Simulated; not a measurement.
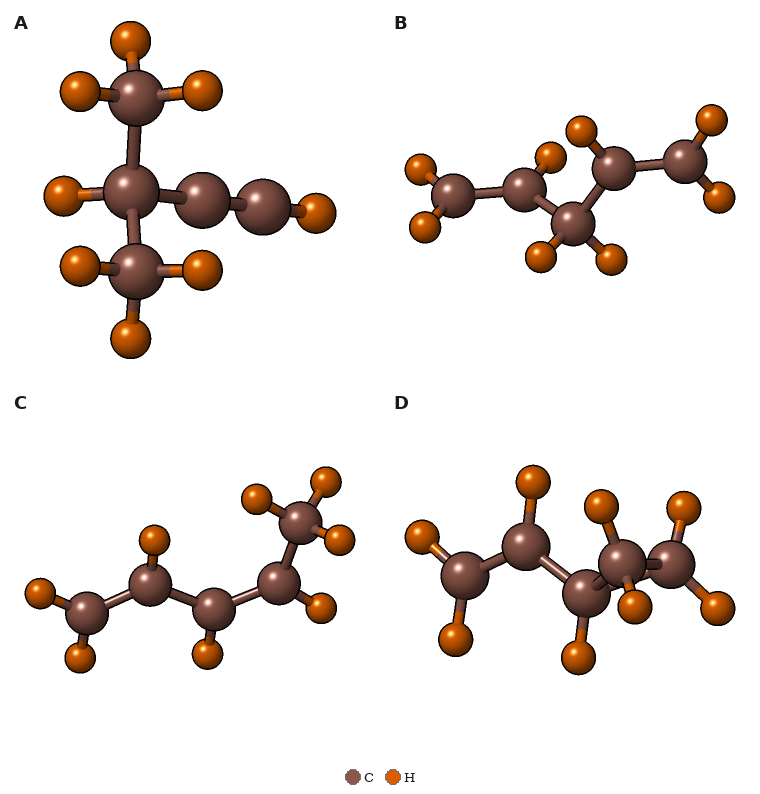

```sh
dft run in.yaml --threads 4 --pin off --events-out ev --progress --plain --max-ram 10444MiB
```

```yaml
crystal:
  periodic: [false, false, false]
  atoms:
    - {symbol: C, position_ang: [-0.087783, 1.091260, -2.223719]}
    - {symbol: C, position_ang: [0.190380, 0.487686, -1.067891]}
    - {symbol: C, position_ang: [-0.810445, 0.158554, -0.074649]}
    - {symbol: C, position_ang: [-0.601009, -0.442824, 1.101349]}
    - {symbol: C, position_ang: [0.696987, -0.910360, 1.660518]}
    - {symbol: H, position_ang: [-1.103902, 1.372101, -2.482259]}
    - {symbol: H, position_ang: [0.686426, 1.322890, -2.944785]}
    - {symbol: H, position_ang: [1.222361, 0.225935, -0.853023]}
    - {symbol: H, position_ang: [-1.830637, 0.436872, -0.328899]}
    - {symbol: H, position_ang: [-1.469257, -0.616186, 1.732590]}
    - {symbol: H, position_ang: [0.660930, -1.984199, 1.870829]}
    - {symbol: H, position_ang: [0.905772, -0.415091, 2.614451]}
    - {symbol: H, position_ang: [1.540175, -0.726647, 0.995500]}
basis:
  gaussian: {orbitals: def2-TZVPP}
hamiltonian: {xc: r2scan, dispersion: d4}
output: {forces: true, orbitals: {seedname: orbitals}}
```

Which panel shows the molecule in this file?

Answer. C. The file holds C5H8, `C=C/C=C\C`.

Cost: 4 timed runs behind this (inputs of 13 atoms) took 3.9 to 17 s of wall time each, on 4 threads of various AMD EPYC, Arm Neoverse and Intel Xeon processors. The hosts were shared, and the program was a development build.
